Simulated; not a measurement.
## The vacancy V_Si in SiC (F-43m) at charge −1

Aim: the structure, spin and electronic states of V_Si in SiC (F-43m) with charge −1. The model is a cell of 128 host atoms with 1 Si taken out.

Calculated with an electronic-structure code; plane-wave PAW DFT, PBEsol; relaxation of all atoms of a supercell at fixed charge in a uniform background; PAW set soft_1.

## (1) Starting point

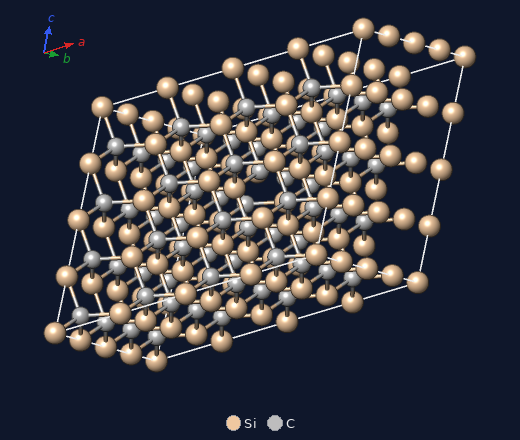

The starting structure, seen slightly off an axis (silicon light orange, carbon light grey). Bonds to atoms that aren't drawn are left out. Some periodic images of atoms are drawn too.

The cell holds 127 atoms: 63 Si and 64 C. Cell: a = 12.323 Å, b = 12.323 Å, c = 12.323 Å, α = 60.0°, β = 60.0°, γ = 60.0°. It derives from SiC (space group F-43m). Nearest the centre at fractional (0.500, 0.500, 0.500): C84 at 1.89 Å, C54 at 1.89 Å, C78 at 1.89 Å, C85 at 1.89 Å, Si108 at 3.08 Å, Si55 at 3.08 Å, Si61 at 3.08 Å, Si53 at 3.08 Å. The cell carries charge −1.

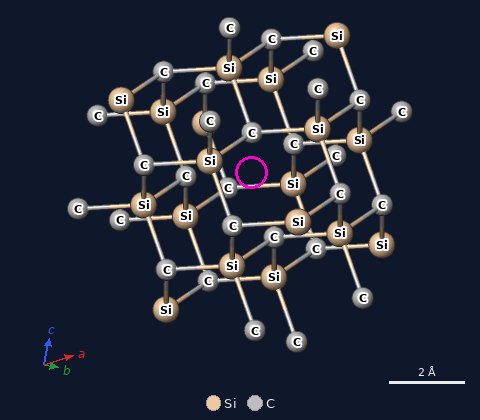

The atoms within 5 Å of the centre. A ring marks the centre wherever it is empty.

Known beforehand: the electronic dielectric constant, 7.06, and the static one, 10.44, computed on the host (DFPT, PBEsol).

The cell's shortest repeat is 12.3 Å.

The run is spin-polarised, with the moment locked to 3 μB.

## (2) Relaxing the atoms, PBEsol

Random displacements of about 0.04 Å break the site symmetry at the start, so that the relaxation can reach a distorted minimum if there is one. Forces are taken at one point at (¼, ¼, ¼). The cell holds 1 electron more than the neutral one, with a uniform background that keeps it neutral on the whole. The moment is locked at 3 μB to get this spin state; other moments, where tried, are runs of their own.

qm1_M3.relax/input.yaml

```yaml
crystal:
  lattice:
    - [0.0, 2.1784557, 2.1784557]
    - [2.1784557, 0.0, 2.1784557]
    - [2.1784557, 2.1784557, 0.0]
  atoms:
    - { symbol: Si, position: [0.0, 0.0, 0.0] }
    - { symbol: C, position: [0.25, 0.25, 0.25] }
  supercell: [4, 4, 4]
  defects: [{ vacancy: 84 }]
total_charge: -1
basis:
  ecutwfc: 420
  xc_grid: 2
hamiltonian:
  xc: pbesol
  pseudopotentials: { kind: paw, paw: { folder: soft_1 }, xc_functional: pbe }
kpoints:
  mp_grid: { grid: [1, 1, 1], shift: [0.25, 0.25, 0.25] }
magnetization:
  spin_polarized: true
  initial_magnetization: 3
  spin_locking: { lock_magnetization: hard }
scf:
  occupations: { method: fixed }
  max_iter: 60
output:
  forces: true
  charged_corrections:
    epsilon: 7.06
    static_epsilon: 10.44
    defect_position: [0.5, 0.5, 0.5]
relax:
  f_tol: 0.015
  max_steps: 60
  random_displacement: { amplitude: 0.04, seed: 5758 }
checkpoint:
  write: "../qm1_M3.relax.run"
  compress: false
  write_wavefunctions: true
  write_every: 100000
```

The run is started by

```console
> dft run input.yaml --threads 32 --pin off --max-ram 84787MiB --backend cuda --events-out ev --progress --plain --runs-dir out --max-vram 78GiB
```

Numbers of over 12 decimals in the logs are rounded to 6 here.

Output:

```text
[... repeated set-up lines and file paths are left out, and long positions are rounded to six places ...]
Engine: dft, aarch64-unknown-linux-gnu
Pseudopotentials: kind: paw
Pseudopotential: Si, paw, valence charge 4, recommended cutoff 420 eV (normal), soft_1/Si.paw
Pseudopotential: C, paw, valence charge 4, recommended cutoff 420 eV (normal), soft_1/C.paw
Functional definition: PBEsol
  exchange = pbesol_x
  correlation = pbesol_c
[...]
Crystal: 127 atoms, lattice volume = 1323.293 Å³
Basis set: ecut = 420 eV, 25893 PW (Γ), exchange–correlation on 180×180×180 points (8 copies of the dense FFT grid, shifted against one another)
Bands: 383, of which v1, the nominal top of the filled ones, is band 255 counted from 1 (254 counted from 0)
Symmetry: 1 space group operations
k-points: 1
Non-local potential: Si, projectors of the file, l = 0: 2, l = 1: 2, l = 2: 1
Non-local potential: C, projectors of the file, l = 0: 2, l = 1: 2, l = 2: 1
PAW form: soft (Blöchl's): semilocal exchange-correlation on the pseudo side does not see the compensation charge
PAW frozen core: Si, regenerated for the run's functional, and the local potential with it (the file was generated under x = pbe(κ = 0.804, μ = 0.219515), c = pbe(β = 0.066725))
PAW frozen core: C, regenerated for the run's functional, and the local potential with it (the file was generated under x = pbe(κ = 0.804, μ = 0.219515), c = pbe(β = 0.066725))
PAW one-centre angular grid: Si, 110 points (default); XC on 64 Gauss nodes
PAW one-centre angular grid: C, 110 points (default); XC on 64 Gauss nodes
Initial density: superposition of atomic densities (chi_scale 0.1, normalization cell)
Starting moments: Σ|m| = 3 μB on 127 of 127 sites
Initial wavefunctions: pseudopotential atomic-orbital guess
[...]
Functional: x = pbesol(κ = 0.804, μ = 0.123457), c = pbesol(β = 0.046)
SCF iter   1: F=—  HF=-55059.793918 eV  |Δ(HF+E_count)|=         —  Δρ=7.29e-2 (↑7.29e-2 ↓7.25e-2)  dr2=3.40e2  dr2_m=8.43e-1  M=3.000 μB ∫|m|=3.060 μB  Hψ=2592
preconditioner: auto → Resta (q_TF=auto, 2.327 Å⁻¹)  ε∞=4.2  [insulator: Δε(μ)=1.470 eV  Ē_g=12.788 eV  n_scr=282 (ndim 8)  ℏωp=23.0 eV  f_vac=0.000  ε∞_Penn≈4.2]
spin=Collinear: Resta preconditioning applied to the charge; magnetization (m = ρ↑ − ρ↓) channel mixes plain (no charge-response kernel on spin).
SCF iter   2: F=—  HF=-54983.567329 eV  |Δ(HF+E_count)|=    7.62e1  Δρ=4.10e-2 (↑4.10e-2 ↓4.09e-2)  dr2=1.04e2  dr2_m=3.94e-1  M=3.000 μB ∫|m|=3.039 μB  Hψ=1296
[...]
SCF iter   9: F=-54951.053220 eV  HF=-54951.053220 eV  |Δ(HF+E_count)|=   3.22e-7  Δρ=4.51e-6 (↑2.91e-6 ↓4.51e-6)  dr2=5.79e-7  dr2_m=7.12e-8  M=3.000 μB ∫|m|=3.194 μB  Hψ=1992
SCF 1 converged in 9 iterations: F = -54951.053220 eV  dr2 = 5.79e-7
  greatest PAW one-centre occupation: 0.679 electrons in one spin orbital (limit 2), on the C atom at site 53 (counted from 0), in its partial waves of l = 0
relax step   1: F+E_penalty+E_count = -54951.05321971 eV  Δ(F+E_penalty+E_count) = +0.000e0 eV  max|allowed force component| = 2.345e0 eV/Å  Δτ_max = 0.0000 Å  (9 SCF iters, dr2 threshold 5.63e-6 eV, accepted)
[... the SCF cycles and remarks between the steps are left out from here to the last step ...]
relax step   2: F+E_penalty+E_count = -54953.44386089 eV  Δ(F+E_penalty+E_count) = -2.391e0 eV  max|allowed force component| = 1.157e0 eV/Å  Δτ_max = 0.1320 Å  (6 SCF iters, dr2 threshold 1.00e-4 eV, accepted)
relax step   3: F+E_penalty+E_count = -54954.25490752 eV  Δ(F+E_penalty+E_count) = -8.110e-1 eV  max|allowed force component| = 5.640e-2 eV/Å  Δτ_max = 0.0621 Å  (6 SCF iters, dr2 threshold 8.37e-5 eV, accepted)
relax step   4: F+E_penalty+E_count = -54954.25490910 eV  Δ(F+E_penalty+E_count) = -1.585e-6 eV  max|allowed force component| = 5.648e-2 eV/Å  Δτ_max = 0.0000 Å  (4 SCF iters, accepted)
relax step   5: F+E_penalty+E_count = -54954.25649238 eV  Δ(F+E_penalty+E_count) = -1.583e-3 eV  max|allowed force component| = 2.288e-2 eV/Å  Δτ_max = 0.0107 Å  (6 SCF iters, accepted)
[...]
SCF iter   1: F=—  HF=-54954.256715 eV  |Δ(HF+E_count)|=         —  Δρ=5.07e-5 (↑4.92e-5 ↓5.07e-5)  dr2=2.18e-4  dr2_m=1.90e-6  M=3.000 μB ∫|m|=3.195 μB  Hψ=1419
[...]
SCF iter   2: F=—  HF=-54954.256674 eV  |Δ(HF+E_count)|=   4.14e-5  Δρ=3.46e-5 (↑3.37e-5 ↓3.46e-5)  dr2=9.03e-5  dr2_m=1.04e-6  M=3.000 μB ∫|m|=3.195 μB  Hψ=783
SCF iter   3: F=—  HF=-54954.256791 eV  |Δ(HF+E_count)|=   1.17e-4  Δρ=5.30e-6 (↑4.91e-6 ↓5.30e-6)  dr2=1.18e-6  dr2_m=5.16e-8  M=3.000 μB ∫|m|=3.195 μB  Hψ=898
SCF iter   4: F=—  HF=-54954.256790 eV  |Δ(HF+E_count)|=   1.71e-7  Δρ=1.89e-6 (↑1.71e-6 ↓1.89e-6)  dr2=1.51e-7  dr2_m=7.63e-9  M=3.000 μB ∫|m|=3.195 μB  Hψ=2460
SCF iter   5: F=-54954.256790 eV  HF=-54954.256790 eV  |Δ(HF+E_count)|=   7.96e-9  Δρ=5.77e-7 (↑4.42e-7 ↓5.77e-7)  dr2=1.51e-8  dr2_m=8.55e-10  M=3.000 μB ∫|m|=3.195 μB  Hψ=1792
SCF 6 converged in 5 iterations: F = -54954.256790 eV  dr2 = 1.51e-8
relax step   6: F+E_penalty+E_count = -54954.25679047 eV  Δ(F+E_penalty+E_count) = -2.981e-4 eV  max|allowed force component| = 2.747e-3 eV/Å  Δτ_max = 0.0010 Å  (5 SCF iters, accepted)
[...]
NSCF: frozen V_eff on 1 k-points
the band table was solved once a step of the walk had ended and its energy, with any forces and stress, was formed, with the checks that follow a solve (5061 applications of the Hamiltonian). They found nothing against the state; [...]
SCF converged after 5 iterations
Magnetization: 3.0000 μB (256.0000 up, 253.0000 down)
Absolute magnetization: 3.2012 μB (∫|ρ↑−ρ↓|, with the PAW one-centre terms)
Spin contamination: 0.0138 ħ² per cell (⟨S²⟩ above its minimum at these occupations)
Per-site moments (μB) at R_I (Å): [(2.0267261639305955e-5, 0.778016), (-7.431500558154754e-5, 0.778809), (3.55918814663908e-5, 0.778039), [... 6 left out ...]
Free energy (F): -54954.256790 eV
Harris-Foulkes:  -54954.256790 eV  (|F-HF|=6.75e-9)
Internal energy: -54954.256790 eV  (E = F + TS)
E sigma→0 (E₀):  -54954.256790 eV
Fermi energy:    9.881616 (↑ 9.881616, ↓ 9.162473) eV
--- Per-component energies (eV) ---
  E_band       = 1725.578933
  E_kinetic    = 8488.013675
  E_local      = -6311.086440  (includes V_loc(G=0)·N_el)
  E_nonlocal   = 2884.927982
  E_hartree    = 2086.584881
  E_xc         = -6655.780671
  E_vxc        = -6901.960116  (∫ρ·V_xc dr)
  E_paw        = -37514.484419  (= ΣΔE_a)
  E_vpaw       = -607.488234  (= ΣTr[D̂ρ^β])
  E_aug_tail   = 0.003073  (compensation charges beyond the density's cutoff)
  E_ewald      = -17935.773628
  E_core_change = 3.338755  (= ΣΔE_core)
  E_smearing   = -0.000000  (= −TS)
  E_closure    = -0.000000  (closes the sum)
  E_deformation_potential = -17.884338  (in the stress; not in F)
  Σ components = -54954.256790   (vs F -54954.256790, Δ=0.00e0)
--- Forces (eV/Å), atoms counted from 1 ---
  atom   1  Si    -0.00004410     0.00030124     0.00062578
  atom   2  C     -0.00014425     0.00011305    -0.00059746
  [... 4 atoms left out ...]
  [... 121 more lines of this table ...]
  max |Σ_I F_I| component: 3.69e-5 eV/Å
--- Charged-cell corrections in eV (Makov–Payne, q = -1.000 e, ε = 10.440) ---
  F (periodic)     = -54954.256790  (uncorrected; the corrections below are reported, never added to it)
  E_corr1          = +0.181430  (monopole, q²α_M/2εL)
  F Makov-Payne    = -54954.075361  (F + E_corr1; no measured alignment; for a localised charge, not one spread in a band: unchecked)
  no potential alignment in this run, which stands beside a crystal: run the host's input off dft write-host-input, and read the two finished runs by dft place-levels (neither reads a slab, a wire or a sheet, whose cell leaves a vacuum)
--- Band table (eV) ---
  k-point 0 ↑: bands = ["-6.0884", "-5.4855", "-5.1047", "-5.1046", "-5.0766", "-4.8985", "-4.8985", "-4.8327", "-4.7112", "-4.7112", [... rest cut ...]
  k-point 0 ↓: bands = ["-6.0729", "-5.4696", "-5.0900", "-5.0900", "-5.0665", "-4.8813", "-4.8813", "-4.8065", "-4.6899", "-4.6898", [... rest cut ...]
--- Relaxed structure (6 steps of the walk, 6 accepted, 0 SCFs on fresh bases) ---
  F+E_penalty+E_count = -54954.25679047 eV   max|allowed force component| = 2.747e-3 eV/Å
  atoms:
    - { symbol: Si, position: [0.000226, -0.000109, -0.000323] }
    - { symbol: C, position: [0.062787, 0.062456, 0.062237] }
    [... 4 atoms left out ...]
  [... 121 more lines of this table ...]
```

It took 11 s on 1 × NVIDIA GB200 with 32 threads of Arm Neoverse V2, shared host; peak memory 1.9 GiB; 29 s of CPU time.

Step by step:

```
step  energy less that of the first step (eV)  largest force component (eV/Å)
   1                                   0.0000                          2.3449
   2                                  -2.3906                          1.1574
   3                                  -3.2017                          0.0564
   4                                  -3.2017                          0.0565
   5                                  -3.2033                          0.0229
   6                                  -3.2036                          0.0027
```

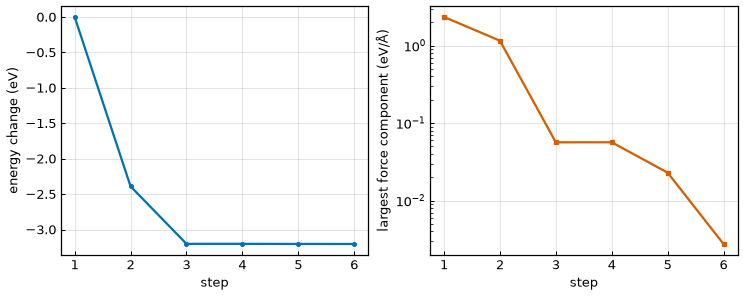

Energy and largest force along the relaxation.

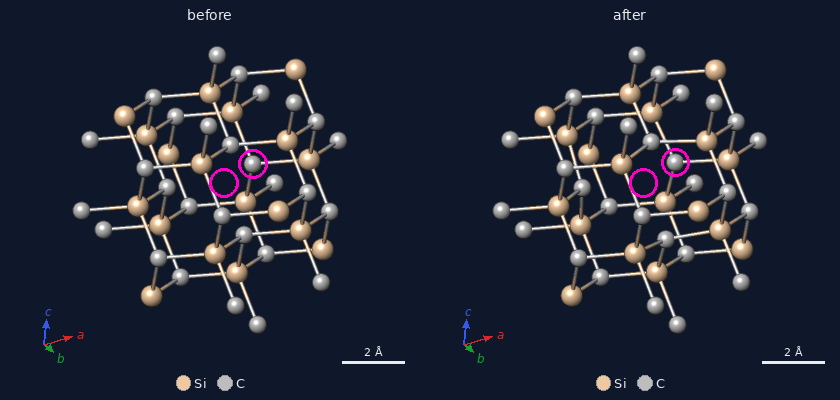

Before and after: the atoms that start within 5 Å of the centre. C85, which moves most, is ringed if it is among them. A ring with no atom in it marks the empty centre.

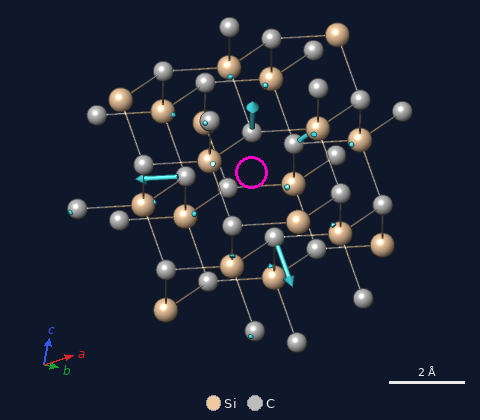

Displacements in the relaxation from the typed sites near the centre, exaggerated, the mean shift taken out; the longest in the cell stands for 0.17 Å. A ring marks the centre wherever it is empty.

The atoms that moved most (Å, from the sites as typed, ahead of the random displacement, the mean shift of all atoms taken out):

```
 atom      dx      dy      dz  length
  C85   0.099   0.099   0.099   0.171
  C78  -0.094   0.096  -0.094   0.163
  C54   0.096  -0.094  -0.094   0.163
  C84  -0.093  -0.093   0.095   0.163
 Si90   0.004   0.011  -0.012   0.017
Si114   0.011   0.005  -0.012   0.017
 Si55  -0.012   0.005   0.011   0.017
 Si79   0.004  -0.012   0.011   0.017
```

The largest force component ends at 0.0027 eV/Å, within the tolerance of 0.015 eV/Å. The energy fell by 3.20 eV, counted from the randomly displaced start.

The atoms nearest to the centre after the run:

```csv
atom,distance (Å)
C54,2.047
C78,2.051
C84,2.053
C85,2.057
Si55,3.061
Si61,3.063
Si79,3.063
Si86,3.063
Si92,3.065
Si90,3.066
Si53,3.066
Si108,3.067
Si116,3.067
Si114,3.068
Si77,3.068
Si83,3.069
```

## (3) Summary of results

```yaml
charge: −1
total_moment: 3.00 μB, locked in the input
energy_gained_in_the_first_finished_relaxation_of_this_state_as_set_up: 3.20 eV, from the randomly displaced start
largest_displacement_from_the_ideal_sites: 0.17 Å
atoms_nearest_to_the_centre: C 2.05, C 2.05, C 2.05, C 2.06, Si 3.06, Si 3.06, Si 3.06, Si 3.06, Si 3.06, Si 3.07, Si 3.07, Si 3.07, Si 3.07, Si 3.07 Å
```

At charge −1 the cell relaxes by 3.20 eV from its start (a figure that depends in part on that start) in its first finished relaxation; after the last one (PBEsol) atoms stand up to 0.17 Å from the ideal sites. The energy fell by 3.204 eV from the randomly displaced start; against the sites as typed, C85 ends farthest off, by 0.17 Å, once the mean shift is taken out. The character of the states at the filling edge was not obtained, because no run with that analysis finished for this charge. Limits: one k-point off the zone centre stands for the whole zone; PBEsol makes the gap too small and tends to spread out bound carriers.

[Logs are printed without paths, hosts, clocks, repeated set-up lines and the standing remarks that a program may print on its own settings, such as how far it seeks lower states.]

[Hosts, paths, dates, database ids (printed as entryN), source tags and the programs' standing remarks are cut or masked in the printed files.]

[A defect's name tells the site on which it was built; relaxed atoms can leave that site.]

[For some hosts the program warned that the k-mesh of the response run may be too coarse for force constants and the static dielectric constant; such warnings are not shown here.]
